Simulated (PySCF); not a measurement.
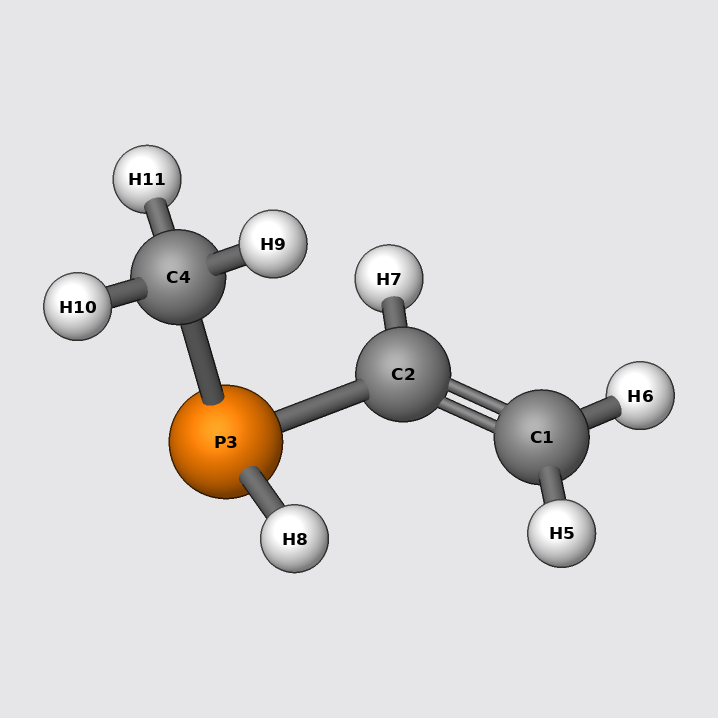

The questions are on Hirshfeld charges. Computed geometry: PBE0-D3(BJ)/def2-TZVP optimisation. No frequency run is at hand to confirm it as a minimum. Properties computed with PBE0/pcSseg-2, gas phase (PySCF 2.14.0).

Give the Hirshfeld charges atom by atom.

```tsv
atom	value (e)
C1	−0.10
C2	−0.10
P3	0.11
C4	−0.17
H5	0.05
H6	0.05
H7	0.05
H8	−0.02
H9	0.05
H10	0.05
H11	0.05
```

The PBE0/pcSseg-2 NMR shielding run behind this (11 atoms in its input) needed 43 s on one thread of Arm Neoverse N1, with a peak memory of 0.89 GiB. The host was shared with other jobs, which can slow a run.
